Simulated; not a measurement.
Input

```
crystal:
  periodic: [false, false, false]
  atoms:
    - {symbol: Ni, position_ang: [0.869368, 0.022313, 0.879271]}
    - {symbol: N, position_ang: [0.704874, -0.225216, 2.951796]}
    - {symbol: H, position_ang: [0.998510, -1.179246, 3.202152]}
    - {symbol: H, position_ang: [-0.305929, -0.166032, 3.135333]}
    - {symbol: H, position_ang: [1.169997, 0.440044, 3.582409]}
    - {symbol: N, position_ang: [2.930483, 0.405934, 0.755702]}
    - {symbol: H, position_ang: [3.618421, -0.077908, 1.346630]}
    - {symbol: H, position_ang: [3.030703, 1.420560, 0.902979]}
    - {symbol: H, position_ang: [3.184783, 0.224341, -0.224653]}
    - {symbol: O, position_ang: [-1.158914, -0.200022, 0.781379]}
    - {symbol: C, position_ang: [-1.912298, 0.711043, 0.312068]}
    - {symbol: C, position_ang: [-3.260449, 0.265156, -0.212354]}
    - {symbol: C, position_ang: [-1.569876, 2.091798, 0.210498]}
    - {symbol: C, position_ang: [-0.332134, 2.630749, 0.586493]}
    - {symbol: C, position_ang: [-0.129355, 4.154118, 0.472373]}
    - {symbol: F, position_ang: [0.128338, 4.682762, 1.693600]}
    - {symbol: F, position_ang: [-1.200209, 4.807181, -0.033986]}
    - {symbol: F, position_ang: [0.930828, 4.430258, -0.319659]}
    - {symbol: O, position_ang: [0.697977, 2.032900, 1.037214]}
    - {symbol: H, position_ang: [-3.605781, -0.628042, 0.341660]}
    - {symbol: H, position_ang: [-3.127535, -0.028074, -1.275822]}
    - {symbol: H, position_ang: [-4.024342, 1.064628, -0.172270]}
    - {symbol: H, position_ang: [-2.323143, 2.780638, -0.190130]}
    - {symbol: O, position_ang: [1.085753, -1.995748, 0.805943]}
    - {symbol: C, position_ang: [0.697809, -2.697878, -0.180967]}
    - {symbol: C, position_ang: [0.554841, -4.186191, 0.070046]}
    - {symbol: C, position_ang: [0.362482, -2.193044, -1.469935]}
    - {symbol: C, position_ang: [0.438477, -0.839239, -1.835162]}
    - {symbol: C, position_ang: [-0.071940, -0.437196, -3.234010]}
    - {symbol: F, position_ang: [-1.242196, 0.243899, -3.109023]}
    - {symbol: F, position_ang: [-0.306996, -1.493112, -4.049016]}
    - {symbol: F, position_ang: [0.804720, 0.374005, -3.857485]}
    - {symbol: O, position_ang: [0.838269, 0.154212, -1.151797]}
    - {symbol: H, position_ang: [-0.408474, -4.371053, 0.592113]}
    - {symbol: H, position_ang: [1.362068, -4.531561, 0.744717]}
    - {symbol: H, position_ang: [0.560323, -4.782236, -0.861623]}
    - {symbol: H, position_ang: [0.010527, -2.904790, -2.226485]}
basis:
  gaussian: {orbitals: def2-TZVP, fitting: {mean_field: def2-universal-jkfit}, initial_orbitals: start.molden}
magnetization: {spin_polarized: true, initial_magnetization: 2}
hamiltonian: {xc: pbe0, dispersion: d4}
scf: {omitted_lower_state_checks: [starts]}
output: {forces: true, orbitals: {seedname: orbitals}}
```

Launched as:

```sh
dft run in.yaml --threads 2 --pin off --events-out ev --progress --plain --max-ram 22528MiB --backend cuda --devices 0, --max-vram 18GiB
```

Geometry: PBE-D4/def2-SVP; not at a stationary point (largest force 1.4 eV/Å).

Method: UKS PBE0-D4/def2-TZVP.

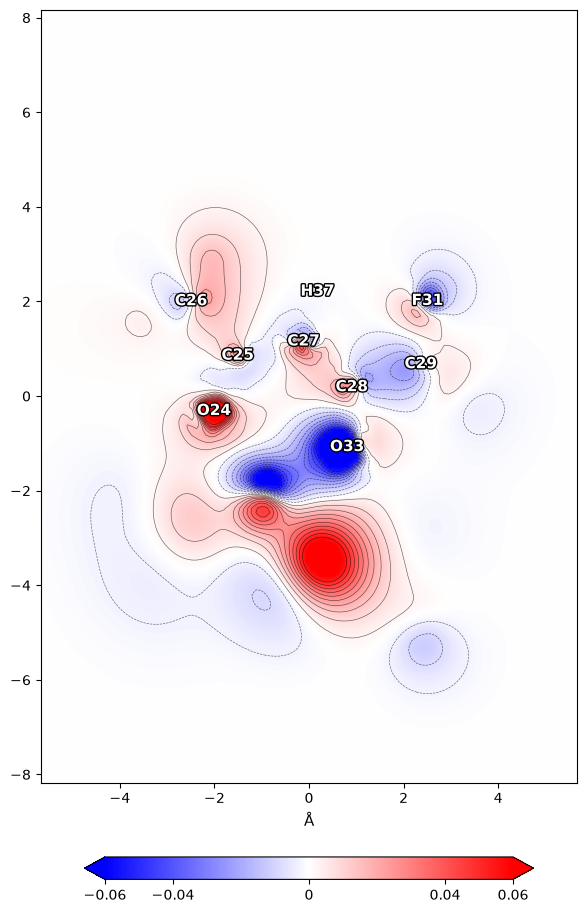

C10H14F6N2NiO4 (cis-Ni(NH3)2(tfac)2) (triplet). The HOMO−1 (β) on the plane of atoms C25, C27 and C28 (values in Å⁻³ᐟ²; the overall sign is arbitrary).

What is the character of this orbital?

By Hirshfeld shares it lies mainly on C27 (about 25 %), O33 (about 15 %), C13 (about 10 %), O24 (about 10 %), O19 (about 5 %) and C28 (about 5 %). Its energy is −6.62 eV.

Time and hardware: the PBE0-D4/def2-TZVP single point behind this (37 atoms in its input) took 12 s on one NVIDIA H100 GPU, with 2 threads of AMD EPYC 7R13. The host and GPU were shared, so the time is rough. The program was a development build.
